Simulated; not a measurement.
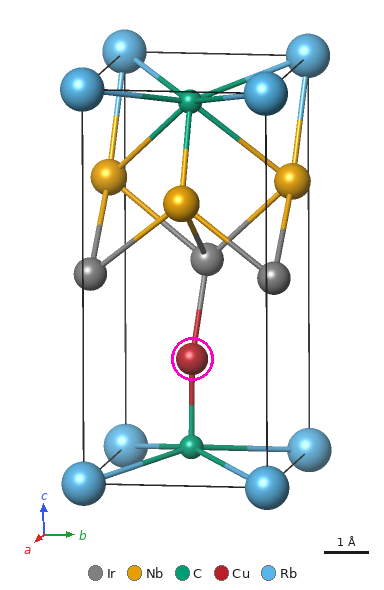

The crystal in a ball-and-stick representation, seen slightly off an axis. The parallelepiped is the cell (the run's own, in a reduced setting).

Cell dimensions are a = 4.321 Å, b = 4.379 Å, c = 9.333 Å, α = 88.21°, β = 89.13°, γ = 88.49°.

Question: Work out the formula from the picture.

Answer: RbNb₂CuIr₂C₂. The cell holds 1 Rb, 2 Nb, 1 Cu, 2 Ir, 2 C, counting shared atoms by their share.

Question: Which atom does the ring mark, and what are its neighbours?

Answer: It is the only copper atom in the cell, bonded to one Ir and one C (about 2.3 Å to Ir, 2.1 Å to C).

Shown is a stack of two materials, with the atoms shaken, as it stood before any relaxation. It went into a calculation with the program.

At this level of theory the cell isn't at rest (forces up to 12.1 eV/Å), so its distances can differ from those at equilibrium, the more so the softer the solid.

The run behind this (8 atoms in its input) took 6.5 min of wall time on one thread (processor not recorded). The program was a development build.
